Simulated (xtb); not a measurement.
**Energy and gradient calculation of C2H7BPSi**

- system: C2H7BPSi, multiplicity 2
- method: GFN0-xTB (xtb 6.7.1)

The geometry comes from this level: GFN2-xTB.

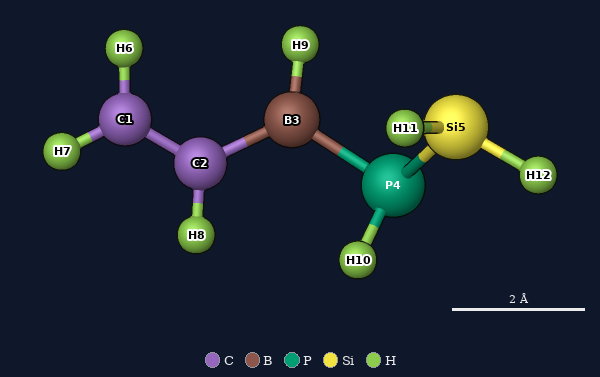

Figure 1. The structure (ball-and-stick view, seen at a tilt; atoms are numbered from 1 in the order of the input).

**Input file (input.xyz)**
```
12
start
C     -1.58253000     1.60479000     1.24450000
C     -1.26874000     0.83538000     0.20176000
B      0.14154000     0.75313000    -0.41780000
P      0.59904000    -0.63491000    -1.55691000
Si     2.28733000    -1.66563000    -0.55255000
H     -0.85234000     2.25729000     1.69622000
H     -2.56306000     1.60908000     1.69627000
H     -2.05395000     0.19244000    -0.19034000
H      0.94386000     1.58852000    -0.22686000
H     -0.40230000    -1.54869000    -1.25181000
H      2.03012000    -2.23058000     0.78226000
H      2.72103000    -2.76082000    -1.42474000
```

**File .CHRG**
```
0
```

**File .UHF**
```
1
```

Run as:
```bash
xtb input.xyz --gfn 0 --grad --json -P 1 | tee xtb.out
```

**The program's output**
```
* xtb version 6.7.1
   ID    Z sym.   atoms
    1    6 C      1, 2
    2    5 B      3
    3   15 P      4
    4   14 Si     5
    5    1 H      6-12

           -------------------------------------------------
          |                Calculation Setup                |
           -------------------------------------------------

          program call               : xtb input.xyz --gfn 0 --grad --json -P 1
          coordinate file            : input.xyz
          omp threads                :                     1

           -------------------------------------------------
          |                 G F N 0 - x T B                 |
           -------------------------------------------------

      * Hamiltonian:
        H0-scaling (s, p, d)           2.000000    2.486800    2.270000
        zeta-weighting                 1.000000
      * Dispersion:
        s8                             2.850000
        a1                             0.800000
        a2                             4.600000
        s9                             0.000000
      * Repulsion:
        kExp                           1.500000
        rExp                           1.000000
      * Coulomb:
        alpha                          0.000000
        third order                    atomic
        anisotropic                    false
      * Polar bond correction:
        rad-shift                      0.053700
        strength                      -0.012900
        en-exp                         3.484700
        en-scale                       0.509700

          ...................................................
          :                      SETUP                      :
          :.................................................:
          :  # basis functions                  46          :
          :  # atomic orbitals                  44          :
          :  # shells                           26          :
          :  # electrons                        27          :
          :  electronic temp.          300.0000000     K    :
          :  accuracy                    1.0000000          :
          :  -> integral cutoff          0.2500000E+02      :
          :  -> integral neglect         0.1000000E-07      :
          ...................................................
  Checking positiv definite overlap ...  done.

         #    Occupation            Energy/Eh            Energy/eV
      -------------------------------------------------------------
         1        2.0000           -0.6355049             -17.2930
       ...           ...                  ...                  ...
         8        2.0000           -0.4757195             -12.9450
         9        2.0000           -0.4750017             -12.9255
        10        2.0000           -0.4589106             -12.4876
        11        2.0000           -0.4520514             -12.3009
        12        2.0000           -0.4172357             -11.3536
        13        2.0000           -0.3981930             -10.8354
        14        1.0000           -0.3201575              -8.7119 (HOMO)
        15        0.0000           -0.2987405              -8.1291 (LUMO)
        16                         -0.2412452              -6.5646
        17                         -0.2315174              -6.2999
        18                         -0.2075962              -5.6490
        19                         -0.1972332              -5.3670
       ...                                ...                  ...
        44                          0.8925465              24.2874
      -------------------------------------------------------------
                  HL-Gap            0.0214170 Eh            0.5828 eV
             Fermi-level            0.0000000 Eh            0.0000 eV

 EHT (total)                   0 d,  0 h,  0 min,  0.004 sec
 EHT setup                      ...        0 min,  0.000 sec (  2.368%)
 Coordination number            ...        0 min,  0.000 sec (  1.280%)
 EEQ model density              ...        0 min,  0.000 sec (  0.992%)
 D4 Dispersion                  ...        0 min,  0.000 sec (  3.657%)
 Integral evaluation            ...        0 min,  0.001 sec ( 30.223%)
 Cholesky factorization         ...        0 min,  0.000 sec (  1.340%)
 Zeroth order Hamiltonian       ...        0 min,  0.000 sec ( 10.698%)
 Gradient calculation           ...        0 min,  0.002 sec ( 45.888%)

         :::::::::::::::::::::::::::::::::::::::::::::::::::::
         ::                     SUMMARY                     ::
         :::::::::::::::::::::::::::::::::::::::::::::::::::::
         :: total energy             -13.577850166418 Eh    ::
         :: gradient norm              0.028896501247 Eh/a0 ::
         :: HOMO-LUMO gap              0.582786216093 eV    ::
         ::.................................................::
         :: H0 energy                -13.720516295455 Eh    ::
         :: repulsion energy           0.199973775972 Eh    ::
         :: electrostat energy        -0.040903042636 Eh    ::
         :: -> Gsolv                   0.000000000000 Eh    ::
         ::    -> Gsasa                0.000000000000 Eh    ::
         ::    -> Gshift               0.000000000000 Eh    ::
         :: dispersion energy         -0.003542994308 Eh    ::
         :: short-range corr.         -0.012861609991 Eh    ::
         :: add. restraining           0.000000000000 Eh    ::
         :: total charge              -0.000000000000 e     ::
         :::::::::::::::::::::::::::::::::::::::::::::::::::::

           -------------------------------------------------
          |                Property Printout                |
           -------------------------------------------------

    * Orbital Energies and Occupations

         #    Occupation            Energy/Eh            Energy/eV
      -------------------------------------------------------------
         1        2.0000           -0.6355049             -17.2930
         2        2.0000           -0.6257052             -17.0263
         3        2.0000           -0.5947062             -16.1828
         4        2.0000           -0.5860131             -15.9462
         5        2.0000           -0.5517085             -15.0128
         6        2.0000           -0.5170182             -14.0688
         7        2.0000           -0.5124113             -13.9434
         8        2.0000           -0.4757195             -12.9450
         9        2.0000           -0.4750017             -12.9255
        10        2.0000           -0.4589106             -12.4876
        11        2.0000           -0.4520514             -12.3009
        12        2.0000           -0.4172357             -11.3536
        13        2.0000           -0.3981930             -10.8354
        14        1.0000           -0.3201575              -8.7119 (HOMO)
        15        0.0000           -0.2987405              -8.1291 (LUMO)
        16                         -0.2412452              -6.5646
        17                         -0.2315174              -6.2999
        18                         -0.2075962              -5.6490
        19                         -0.1972332              -5.3670
        20                         -0.1624660              -4.4209
        21                         -0.1370135              -3.7283
        22                         -0.1311800              -3.5696
        23                         -0.1201871              -3.2705
        24                         -0.1099765              -2.9926
        25                         -0.1013334              -2.7574
       ...                                ...                  ...
        44                          0.8925465              24.2874
      -------------------------------------------------------------
                  HL-Gap            0.0214170 Eh            0.5828 eV
             Fermi-level            0.0000000 Eh            0.0000 eV

     #   Z          covCN         q      C6AA      α(0)
     1   6 C        2.835    -0.359    40.404    10.383
     2   6 C        2.824    -0.071    31.396     9.152
     3   5 B        2.799    -0.127    40.528    10.376
     4  15 P        2.879     0.035   162.430    22.844
     5  14 Si       2.764     0.384   204.741    30.670
     6   1 H        0.926     0.142     1.445     1.880
     7   1 H        0.926     0.135     1.497     1.913
     8   1 H        0.925     0.086     1.916     2.165
     9   1 H        0.938     0.050     2.323     2.383
    10   1 H        0.977    -0.026     3.550     2.944
    11   1 H        0.916    -0.120     6.308     3.928
    12   1 H        0.918    -0.129     6.715     4.053

 Mol. C6AA /au·bohr⁶  :       3291.247360
 Mol. C8AA /au·bohr⁸  :     130355.362473
 Mol. α(0) /au        :        102.691399

Wiberg/Mayer (AO) data.
largest (>0.10) Wiberg bond orders for each atom

 ---------------------------------------------------------------------------
     #   Z sym  total        # sym  WBO       # sym  WBO       # sym  WBO
 ---------------------------------------------------------------------------
     1   6 C    3.977 --     2 C    1.948     6 H    0.977     7 H    0.977
     2   6 C    3.895 --     1 C    1.948     8 H    0.972     3 B    0.960
     3   5 B    3.002 --     4 P    0.999     2 C    0.960     9 H    0.869
     4  15 P    3.216 --     5 Si   1.159     3 B    0.999    10 H    0.934
     5  14 Si   3.109 --     4 P    1.159    11 H    0.903    12 H    0.901
     6   1 H    0.989 --     1 C    0.977
     7   1 H    0.988 --     1 C    0.977
     8   1 H    0.989 --     2 C    0.972
     9   1 H    0.885 --     3 B    0.869
    10   1 H    0.985 --     4 P    0.934
    11   1 H    0.950 --     5 Si   0.903
    12   1 H    0.947 --     5 Si   0.901
 ---------------------------------------------------------------------------

Topologies differ in total number of bonds
Writing topology from bond orders to xtbtopo.mol

 dipole moment from electron density (au)
     X       Y       Z
   0.1207   0.7091   0.5719  total (Debye):    2.336

           -------------------------------------------------
          | TOTAL ENERGY              -13.577850166418 Eh   |
          | GRADIENT NORM               0.028896501247 Eh/α |
          | HOMO-LUMO GAP               0.582786216093 eV   |
           -------------------------------------------------

------------------------------------------------------------------------
------------------------------------------------------------------------
 total:
 *  cpu-time:     0 d,  0 h,  0 min,  0.014 sec
 * ratio c/w:     1.000 speedup
 SCF:
 *  cpu-time:     0 d,  0 h,  0 min,  0.004 sec
 * ratio c/w:     0.999 speedup
```

**Standard error**
```
normal termination of xtb
```

**Key numbers**

```json
{"quantity": "outcome", "value": "converged"}
{"quantity": "electrons treated", "value": "27"}
{"quantity": "total energy", "value": "−13.577850 hartree"}
{"quantity": "dispersion energy", "value": "−0.003543 hartree"}
{"quantity": "basis functions", "value": "46"}
{"quantity": "largest force", "value": "0.607 eV/Å"}
{"quantity": "dipole moment", "value": "2.34 D"}
{"quantity": "hardware", "value": "1 thread of Intel Xeon (Sapphire Rapids), 128 GiB of memory available, shared host"}
{"quantity": "peak memory", "value": "0.068 GiB"}
```
